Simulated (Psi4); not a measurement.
**singlet CBrCl: levels of theory compared**

Wanted: a comparison of 4 runs (HF/3-21G, B3LYP/6-31G*, HSE06/cc-pVTZ) of singlet CBrCl. 

Program for the calculation: Psi4 1.11.

### Step 1. Starting point

The species is CBrCl (3 atoms), typed as a singlet with charge 0. As SMILES of the parent species, `Cl[C]Br`. Geometry: relaxed at GFN2-xTB. That shape belongs to the parent species and isn't relaxed for this state.

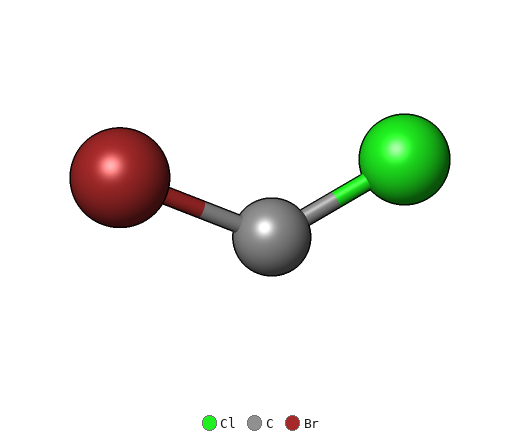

The structure, seen from a chosen angle (chlorine green, carbon grey, bromine red).

### Step 2. The energy at HF/3-21G (run 1)

input.json

```json
{
  "schema_name": "qcschema_input",
  "schema_version": 1,
  "molecule": {
    "schema_name": "qcschema_molecule",
    "schema_version": 2,
    "symbols": ["Cl", "C", "Br"],
    "geometry": [1.59084704, -2.39454756, 0.61739242, -0.66066715, -0.51568736, -0.41685469, -0.93017989, 2.91023492, -0.20053774],
    "molecular_charge": 0,
    "molecular_multiplicity": 1,
    "fix_symmetry": "c1"
  },
  "driver": "energy",
  "model": {
    "method": "scf",
    "basis": "3-21G"
  },
  "keywords": {
    "puream": true,
    "e_convergence": 1e-09,
    "d_convergence": 1e-08,
    "scf_type": "pk"
  }
}
```

The run is started by

```bash
psi4 --qcschema input.json -n 1 --memory 1600MB
```

stdout:

```text
Psi4 1.11 release

   => Loading Basis Set <=

    Name: 3-21G
    Role: ORBITAL
    Keyword: BASIS

         ---------------------------------------------------------
                                   SCF
                              RHF Reference
                        1 Threads,   1525 MiB Core
         ---------------------------------------------------------

  ==> Geometry <==

    Molecular point group: c1
    Full point group: Cs

    Geometry (in Bohr), charge = 0, multiplicity = 1:

[... 83 lines left out ...]
                        Total Energy        Delta E     RMS |[F,P]|
[... 4 lines left out ...]
   @RHF iter   3: -3054.82298150687939   -1.98005e-02   9.12146e-04 DIIS/ADIIS
[... 3 lines left out ...]
   @RHF iter   7: -3054.82478939567000   -1.34362e-05   1.51672e-05 DIIS
[... 3 lines left out ...]
   @RHF iter  11: -3054.82479131765558   -3.59250e-11   2.84803e-08 DIIS
[... 30 lines left out ...]
  @RHF Final Energy: -3054.82479131766104
[... 6 lines left out ...]
    Total Energy =                      -3054.8247913176610382
[... 1 line left out ...]
Computation Completed

Properties will be evaluated at   0.000000,   0.000000,   0.000000 [a0]

Properties computed using the SCF density matrix

 Multipole Moments:

 ------------------------------------------------------------------------------------
     Multipole            Electronic (a.u.)      Nuclear  (a.u.)        Total (a.u.)
 ------------------------------------------------------------------------------------

 L = 1.  Multiply by 2.5417464519 to convert [e a0] to [Debye]
 Dipole X            :         -1.8353311            2.3767327            0.5414017
 Dipole Y            :          6.8179622           -6.3567514            0.4612109
 Dipole Z            :          0.0000000           -0.0000000            0.0000000
 Magnitude           :                                                    0.7112181

 ------------------------------------------------------------------------------------

	total time  =          1 seconds =       0.02 minutes

    Psi4 run time: 0:00:01.02
```

The result, in JSON:

```text
{
 "driver": "energy",
 "model": {
  "method": "scf",
  "basis": "3-21G"
 },
 "success": true,
 "return_result": -3054.824791317661,
 "properties": {
  "calcinfo_nbasis": 44,
  "calcinfo_nmo": 44,
  "calcinfo_nalpha": 29,
  "calcinfo_nbeta": 29,
  "calcinfo_natom": 3,
  "nuclear_repulsion_energy": 194.12706400198488,
  "return_energy": -3054.824791317661,
  "scf_one_electron_energy": -4638.623440236708,
  "scf_two_electron_energy": 1389.6715849170623,
  "scf_dipole_moment": [0.5414016646937907, 0.46121085696481234, 1.6140326067800994e-14],
  "scf_total_energy": -3054.824791317661,
  "scf_iterations": 12
 }
}
```

Run time: 2.2 s. Hardware: 1 thread of Intel Xeon 6975P-C (Granite Rapids), shared host; peak memory 0.2 GiB.

### Step 3. Energy and gradient at B3LYP/6-31G(d) (spherical functions) (run 2)

input.in

```
memory 1600 MB

molecule mol {
  Cl     0.841840    -1.267140     0.326710
  C     -0.349610    -0.272890    -0.220590
  Br    -0.492230     1.540030    -0.106120
  units angstrom
  symmetry c1
  no_reorient
  no_com
}

set {
  puream true
  e_convergence 1e-09
  d_convergence 1e-08
  scf_type pk
  dft_radial_points 99
  dft_spherical_points 590
}

e_tot, wfn = gradient('b3lyp/6-31G*', return_wfn=True)
print_variables()
```

The run is started by

```bash
psi4 -i input.in -o input.out -n 1
```

input.out:

```text
Psi4 1.11 release

gradient() will perform analytic gradient computation.

   => Loading Basis Set <=

    Name: 6-31G*
    Role: ORBITAL
    Keyword: BASIS

         ---------------------------------------------------------
                                   SCF
                              RKS Reference
                        1 Threads,   1525 MiB Core
         ---------------------------------------------------------

  ==> Geometry <==

    Molecular point group: c1
    Full point group: C1

    Geometry (in Angstrom), charge = 0, multiplicity = 1:

[... 137 lines left out ...]
                        Total Energy        Delta E     RMS |[F,P]|
[... 5 lines left out ...]
   @RKS iter   4: -3072.03183360962657   -1.68191e-02   6.97260e-04 DIIS/ADIIS
[... 4 lines left out ...]
   @RKS iter   9: -3072.03326665882651   -1.00317e-08   5.33172e-07 DIIS
[... 29 lines left out ...]
    Final Occupation by Irrep:
[... 12 lines left out ...]
    DFT Exchange-Correlation Energy =    -100.5209959208820862
[... 18 lines left out ...]
 Dipole Y            :        -57.8554506           58.0567896            0.2013390
[... 124 lines left out ...]
  "SCF TOTAL ENERGY"            =>   -3072.033266659878
[... 5 lines left out ...]
  Array Variable Map:
  ----------------------------------------------------------------------------
  "CURRENT DIPOLE"              =>       0.411937926606 ... 0.247144622243 1 by 3
  "CURRENT GRADIENT"            =>      -0.039457933869 ... -0.014001373738 3 by 3
  "DFT TOTAL GRADIENT"          =>      -0.039457933869 ... -0.014001373738 3 by 3
  "SCF DIPOLE"                  =>       0.411937926606 ... 0.247144622243 1 by 3
  "SCF TOTAL ENERGIES"          =>   -3070.569508885715 ... -3072.033266659878 1 by 13
  "SCF TOTAL GRADIENT"          =>      -0.039457933869 ... -0.014001373738 3 by 3

    Psi4 run time: 0:00:06.85
```

Wall time 8.1 s (1 thread of Intel Xeon 6975P-C (Granite Rapids), shared host); peak memory 0.48 GiB.

### Step 4. A single-point energy at B3LYP/6-31G(d) (Cartesian functions) (run 3)

job.py

```python
import psi4

psi4.set_memory(1600000000)
psi4.set_num_threads(1)
psi4.core.set_output_file('output.dat', False)

m = psi4.geometry("""
0 1
Cl     0.841840    -1.267140     0.326710
C     -0.349610    -0.272890    -0.220590
Br    -0.492230     1.540030    -0.106120
symmetry c1
""")

options = {'basis': '6-31G*', 'puream': False, 'e_convergence': 1e-09, 'd_convergence': 1e-08, 'scf_type': 'pk', 'dft_radial_points': 99, 'dft_spherical_points': 590}
psi4.set_options(options)

e, wfn = psi4.energy("b3lyp", molecule=m, return_wfn=True)
print(f'b3lyp energy: {e:.10f} Eh')
```

The run is started by

```bash
python job.py
```

output.dat:

```text
=> Loading Basis Set <=

    Name: 6-31G*
    Role: ORBITAL
    Keyword: BASIS

         ---------------------------------------------------------
                                   SCF
                              RKS Reference
                        1 Threads,   1525 MiB Core
         ---------------------------------------------------------

  ==> Geometry <==

    Molecular point group: c1
    Full point group: Cs

    Geometry (in Angstrom), charge = 0, multiplicity = 1:

[... 89 lines left out ...]
    Weights Tolerance      =       1.00E-15
[... 51 lines left out ...]
   @RKS iter   2: -3071.70684483829928    1.40810e-02   2.22001e-02 DIIS/ADIIS
[... 3 lines left out ...]
   @RKS iter   6: -3072.04638631597118   -2.90862e-04   6.54010e-05 DIIS
[... 3 lines left out ...]
   @RKS iter  10: -3072.04639740648463   -1.12595e-09   1.21055e-07 DIIS
[... 29 lines left out ...]
    Final Occupation by Irrep:
[... 11 lines left out ...]
    Two-Electron Energy =                1487.5508183497931896
[... 3 lines left out ...]
    Total Energy =                      -3072.0463974065573893
[... 1 line left out ...]
Computation Completed

Properties will be evaluated at   0.000000,   0.000000,   0.000000 [a0]

Properties computed using the SCF density matrix

 Multipole Moments:

 ------------------------------------------------------------------------------------
     Multipole            Electronic (a.u.)      Nuclear  (a.u.)        Total (a.u.)
 ------------------------------------------------------------------------------------

 L = 1.  Multiply by 2.5417464519 to convert [e a0] to [Debye]
 Dipole X            :         -1.8965042            2.3767327            0.4802285
 Dipole Y            :          6.5537541           -6.3567514            0.1970027
 Dipole Z            :          0.0000000            0.0000000            0.0000000
 Magnitude           :                                                    0.5190660

 ------------------------------------------------------------------------------------

	total time  =          6 seconds =       0.10 minutes
```

The script printed:

```text
b3lyp energy: -3072.0463974066 Eh
```

It took 6.6 s on 1 thread of Intel Xeon 6975P-C (Granite Rapids), shared host; peak memory 0.5 GiB.

### Step 5. Energy and forces at HSE06/cc-pVTZ (run 4)

cbrcl.xyz

```xyz
3
CBrCl
Cl     0.841840    -1.267140     0.326710
C     -0.349610    -0.272890    -0.220590
Br    -0.492230     1.540030    -0.106120
```

job.py

```python
import psi4

psi4.set_memory(1600000000)
psi4.set_num_threads(1)
psi4.core.set_output_file('psi4.out', False)

with open('cbrcl.xyz') as f:
    atoms = ''.join(f.readlines()[2:])
molecule = psi4.geometry('0 1\n' + atoms + 'symmetry c1\nno_reorient\nno_com')

options = {'basis': 'cc-pVTZ', 'puream': True, 'e_convergence': 1e-09, 'd_convergence': 1e-08, 'scf_type': 'pk', 'dft_radial_points': 99, 'dft_spherical_points': 590}
psi4.set_options(options)

e_tot = psi4.gradient("hse06")
print('gradient / Eh bohr^-1')
print(e_tot.np.round(6))
```

The run is started by

```bash
python job.py
```

psi4.out:

```text
gradient() will perform analytic gradient computation.

   => Loading Basis Set <=

    Name: CC-PVTZ
    Role: ORBITAL
    Keyword: BASIS

         ---------------------------------------------------------
                                   SCF
                              RKS Reference
                        1 Threads,   1525 MiB Core
         ---------------------------------------------------------

  ==> Geometry <==

    Molecular point group: c1
    Full point group: C1

    Geometry (in Angstrom), charge = 0, multiplicity = 1:

[... 144 lines left out ...]
   @RKS iter SAD: -3070.49337117839559   -3.07049e+03   0.00000e+00
[... 4 lines left out ...]
   @RKS iter   5: -3071.91657583438609   -8.04079e-04   3.58387e-04 ADIIS/DIIS
[... 4 lines left out ...]
   @RKS iter  10: -3071.91750412494912   -2.85627e-09   9.12614e-08 DIIS
[... 34 lines left out ...]
  @RKS Final Energy: -3071.91750412501824
[... 7 lines left out ...]
    Empirical Dispersion Energy =           0.0000000000000000
[... 18 lines left out ...]
 Dipole Z            :         -0.7390301            0.9757223            0.2366922
[... 78 lines left out ...]
    XC_HYB_GGA_XC_HSE06:  1.00E-15

   => Molecular Quadrature <=

    Radial Scheme          =       TREUTLER
    Pruning Scheme         =           NONE
    Nuclear Scheme         =       TREUTLER

    Blocking Scheme        =         OCTREE
    BS radius alpha        =              1
    Pruning alpha          =              1
    Radial Points          =             99
    Spherical Points       =            590
    Total Points           =         161663
    Total Blocks           =           1269
    Max Points             =            256
    Max Functions          =            107
    Weights Tolerance      =       1.00E-15

  -Total Gradient:
     Atom            X                  Y                   Z
    ------   -----------------  -----------------  -----------------
       1       -0.027240316947    -0.009793887347    -0.015968967529
       2        0.047252058501     0.027345935722     0.028800837991
       3       -0.019999108951    -0.017545415031    -0.012824242676

	total time  =        230 seconds =       3.83 minutes
```

Standard output:

```text
gradient / Eh bohr^-1
[[-0.02724  -0.009794 -0.015969]
 [ 0.047252  0.027346  0.028801]
 [-0.019999 -0.017545 -0.012824]]
```

It took 5.2 min on 1 thread of Intel Xeon 6975P-C (Granite Rapids), shared host; peak memory 1.5 GiB.

### Step 6. The series

```csv
run,level,task,Cartesian functions,energy (Eh),dipole moment (D),HOMO energy (eV),LUMO energy (eV),wall time
1,HF/3-21G,energy,no,-3054.824791,1.81,-9.24,1.25,2.2 s
2,B3LYP/6-31G* (spherical functions),gradient,no,-3072.033267,1.32,-5.71,-3.03,8.1 s
3,B3LYP/6-31G* (Cartesian functions),energy,yes,-3072.046397,1.32,-5.72,-3.03,6.6 s
4,HSE06/cc-pVTZ,gradient,no,-3071.917504,1.27,-5.79,-3.45,5.2 min
```

### Step 7. Summary of results

```
                       quantity           value
            run 4: total energy  -3071.91750 Eh
           run 4: dipole moment          1.27 D
             run 4: HOMO energy        -5.79 eV
             run 4: LUMO energy        -3.45 eV
           run 4: HOMO–LUMO gap         2.34 eV
run 4: largest force on an atom      3.174 eV/Å
```

In words: The dipole moment runs from 1.27 D (HSE06/cc-pVTZ) to 1.81 D (HF/3-21G). Basis or surroundings differ between these two runs. The HOMO–LUMO gap runs from 2.34 eV (HSE06/cc-pVTZ) to 10.49 eV (HF/3-21G). Totals of different functionals can't be ranked against each other. All runs together took 5.5 min, the longest 5.2 min.
